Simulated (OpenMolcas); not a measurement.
Single-point calculation of C4H4Si (part 1 of 2)

- system: C4H4Si, SMILES C#C[SiH2]C#C
- method: CASPT2/ANO-S-VDZP (OpenMolcas 26.06)

The geometry comes from this level: PBE0-D4/def2-TZVP.

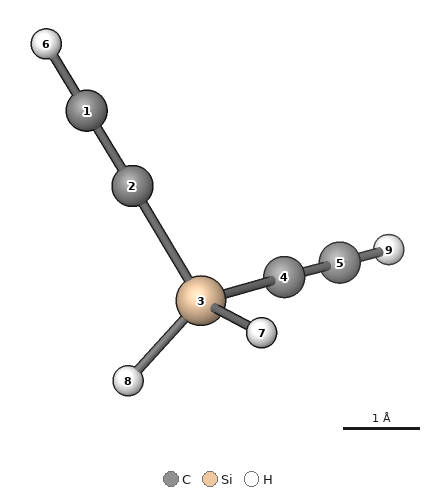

Fig. 1: The input geometry (ball-and-stick view, seen at a tilt; atoms are numbered from 1 in the order of the input). Bond lengths as drawn: C–C 1.21 Å, C–H 1.07 Å, C–Si 1.82 Å and H–Si 1.48 Å.

Input file:
```
* C4H4Si CASPT2
&gateway
coord
9
angstrom
C        1.986100      -0.068000       1.693000
C        1.245000      -0.318200       0.775800
Si       0.139500      -0.713800      -0.616400
C       -1.252900       0.459600      -0.648400
C       -2.180600       1.228700      -0.681700
H        2.639600       0.155600       2.505100
H        0.896100      -0.611400      -1.885800
H       -0.384600      -2.089300      -0.450100
H       -2.999800       1.910300      -0.708600
basis=ANO-S-VDZP
group=NoSym
ricd
&seward
&rasscf
fileorb=$CurrDir/step2.RasOrb
spin=1
nactel=6 0 0
inactive=18
ras2=6
levshft=0.1
orblisting=Nothing
orbappear=Compact
&caspt2
ipea=0
shift=0.3
```

Machine: 1 thread of AMD EPYC (Zen 3), 128 GiB of memory available, shared host.

Launched with:
```bash
export MOLCAS_MEM=1860
pymolcas step9.inp > step9.log
```

The program's output:
```
--- Start Module: gateway ---

                                              &GATEWAY

                       available to each process: 1.9 GB of memory, 1 thread

++    Symmetry information:
      ---------------------

                    Character Table for C1

                             E
                    a        1  x, y, xy, Rz, z, xz, Ry, yz, Rx, I
--

++    Basis set information:
      ----------------------

      Basis set label: C.ANO-S...3S2P1D.

      Electronic valence basis set:
      ------------------
      Associated Effective Charge   6.000000 au
      Associated Actual Charge      6.000000 au
      Nuclear Model: Point charge

      Shell  nPrim  nBasis  Cartesian Spherical Contaminant
         s      10       3        X
         p       6       2        X
         d       3       1                 X

      Basis set label: SI.ANO-S...4S3P1D.

      Electronic valence basis set:
      ------------------
      Associated Effective Charge  14.000000 au
      Associated Actual Charge     14.000000 au
      Nuclear Model: Point charge

      Shell  nPrim  nBasis  Cartesian Spherical Contaminant
         s      13       4        X
         p      10       3        X
         d       4       1                 X

      Basis set label: C.ANO-S...3S2P1D.

      Electronic valence basis set:
      ------------------
      Associated Effective Charge   6.000000 au
      Associated Actual Charge      6.000000 au
      Nuclear Model: Point charge

      Shell  nPrim  nBasis  Cartesian Spherical Contaminant
         s      10       3        X
         p       6       2        X
         d       3       1                 X

      Basis set label: H.ANO-S...2S1P.

      Electronic valence basis set:
      ------------------
      Associated Effective Charge   1.000000 au
      Associated Actual Charge      1.000000 au
      Nuclear Model: Point charge

      Shell  nPrim  nBasis  Cartesian Spherical Contaminant
         s       7       2        X
         p       3       1        X
--

++    Molecular structure info:
      -------------------------

                    ************************************************
                    **** Cartesian Coordinates / bohr, angstrom ****
                    ************************************************

     Center  Label                x              y              z                     x              y              z
        1      C1               3.753185      -0.128501       3.199306              1.986100      -0.068000       1.693000
        2      C2               2.352709      -0.601311       1.466050              1.245000      -0.318200       0.775800
        3      SI3              0.263617      -1.348887      -1.164827              0.139500      -0.713800      -0.616400
        4      C4              -2.367638       0.868518      -1.225298             -1.252900       0.459600      -0.648400
        5      C5              -4.120737       2.321906      -1.288226             -2.180600       1.228700      -0.681700
        6      H6               4.988121       0.294041       4.733953              2.639600       0.155600       2.505100
        7      H7               1.693384      -1.155379      -3.563646              0.896100      -0.611400      -1.885800
        8      H8              -0.726789      -3.948205      -0.850566             -0.384600      -2.089300      -0.450100
        9      H9              -5.668800       3.609944      -1.339060             -2.999800       1.910300      -0.708600

                    ***************************************
                    *    InterNuclear Distances / bohr    *
                    ***************************************

               1 C1            2 C2            3 SI3           4 C4            5 C5            6 H6
    1 C1       0.000000
    2 C2       2.277951        0.000000
    3 SI3      5.719448        3.441611        0.000000
    4 C4       7.618113        5.628981        3.441517        0.000000
    5 C5       9.388349        7.618185        5.719485        2.278081        0.000000
    6 H6       2.014634        4.292580        7.734065        9.484192       11.106312        0.000000
    7 H7       7.143863        5.102895        2.799287        5.104500        7.146540        9.044681
    8 H8       7.145751        5.104088        2.799307        5.102316        7.143159        9.046751
    9 H9      11.106149        9.484088        7.733947        4.292555        2.014479       12.706167

               7 H7            8 H8            9 H9
    7 H7       0.000000
    8 H8       4.584530        0.000000
    9 H9       9.047587        9.043656        0.000000

                    *******************************************
                    *    InterNuclear Distances / angstrom    *
                    *******************************************

               1 C1            2 C2            3 SI3           4 C4            5 C5            6 H6
    1 C1       0.000000
    2 C2       1.205440        0.000000
    3 SI3      3.026602        1.821222        0.000000
    4 C4       4.031332        2.978728        1.821173        0.000000
    5 C5       4.968100        4.031370        3.026621        1.205509        0.000000
    6 H6       1.066098        2.271536        4.092691        5.018818        5.877207        0.000000
    7 H7       3.780369        2.700336        1.481319        2.701185        3.781786        4.786239
    8 H8       3.781369        2.700967        1.481329        2.700029        3.779997        4.787334
    9 H9       5.877121        5.018763        4.092628        2.271522        1.066016        6.723814

               7 H7            8 H8            9 H9
    7 H7       0.000000
    8 H8       2.426029        0.000000
    9 H9       4.787777        4.785697        0.000000

                    **************************************
                    *    Valence Bond Angles / degree    *
                    **************************************
                          Atom centers                 Phi
                      2 C2       1 C1       6 H6       179.83
                      7 H7       3 SI3      8 H8       109.94
                      4 C4       5 C5       9 H9       179.83
--

            Nuclear Potential Energy            162.99756866 au

--- Stop Module: gateway /rc=_RC_ALL_IS_WELL_ ---

--- Start Module: seward ---

                                              &SEWARD

                       available to each process: 1.9 GB of memory, 1 thread

               SEWARD will generate:
                  Multipole Moment integrals up to order  2
                  Kinetic Energy integrals
                  Nuclear Attraction integrals (point charge)
                  One-Electron Hamiltonian integrals
                  Velocity integrals
                  Orbital angular momentum around (  0.0384  -0.1177  -0.0974 )
                  Velocity quadrupole around (  0.0384  -0.1177  -0.0974 )
                  RI decomposed two-electron repulsion integrals stored Cholesky style
                   - acCD auxiliary basis
                   - CD Threshold:   1.00E-04

                   Integrals are discarded if absolute value <: 1.00E-14
                   Integral cutoff threshold is set to       <: 1.00E-16

            Nuclear Potential Energy            162.99756866 au

      Basis set specifications :
      Symmetry species         a
      Basis functions           94

--- Stop Module: seward /rc=_RC_ALL_IS_WELL_ ---
--- Module seward spent 1 second ---

--- Start Module: rasscf ---

                                              &RASSCF

                       available to each process: 1.9 GB of memory, 1 thread

      Header of the ONEINT file:
      --------------------------

      OrdInt status: non-squared

      Cartesian coordinates in angstrom:
      -----------------------------------------------------
      No.  Label        X            Y            Z
      -----------------------------------------------------
       1   C1         1.98610000  -0.06800000   1.69300000
       2   C2         1.24500000  -0.31820000   0.77580000
       3   SI3        0.13950000  -0.71380000  -0.61640000
       4   C4        -1.25290000   0.45960000  -0.64840000
       5   C5        -2.18060000   1.22870000  -0.68170000
       6   H6         2.63960000   0.15560000   2.50510000
       7   H7         0.89610000  -0.61140000  -1.88580000
       8   H8        -0.38460000  -2.08930000  -0.45010000
       9   H9        -2.99980000   1.91030000  -0.70860000
      -----------------------------------------------------
      Nuclear repulsion energy =  162.99756866

++    Wave function specifications:
      -----------------------------

      Number of closed shell electrons          36
      Number of electrons in active shells       6
      Max number of holes in RAS1 space          0
      Max nr of electrons in RAS3 space          0
      Number of inactive orbitals               18
      Number of active orbitals                  6
      Number of secondary orbitals              70
      Spin quantum number                      0.0
      State symmetry                             1
--

++    Orbital specifications:
      -----------------------

      Symmetry species                           1
                                                 a
      Frozen orbitals                            0
      Inactive orbitals                         18
      Active orbitals                            6
      RAS1 orbitals                              0
      RAS2 orbitals                              6
      RAS3 orbitals                              0
      Secondary orbitals                        70
      Deleted orbitals                           0
      Number of basis functions                 94
--

++    CI expansion specifications:
      ----------------------------

      Number of CSFs                           175
      Number of spin combinations              210
      Number of determinants                   400
      Number of root(s) required                 1
      Root chosen for geometry opt.              1
      CI root used                               1

      highest root included in the CI            1
      max. size of the explicit Hamiltonian    175
--

++    Optimization specifications:
      ----------------------------

      RASSCF algorithm: LK RI/DF
      Maximum number of macro iterations       200
      Maximum number of SX iterations          100
      Threshold for RASSCF energy            1.000E-08
      Threshold for max MO rotation          1.000E-01
      Threshold for max BLB element          1.000E-04
      Level shift parameter                  1.000E-01
      Make Quasi-Newton update
--

      The MO-coefficients are taken from the file:
      step2.RasOrb
      Title: RASSCF average (pseudo-natural) orbitals

      Total molecular charge    0.00

      ************************************************************************************************************************
      *                                            Wave function control section                                             *
      ************************************************************************************************************************

                                         RASSCF iterations: Energy and convergence statistics
                                         ----------------------------------------------------
```

The OpenMolcas run behind this (9 atoms in its input) took 8.1 s of wall time on one thread of AMD EPYC 7R43 (Zen 3). The machine was shared, so the time is rough.
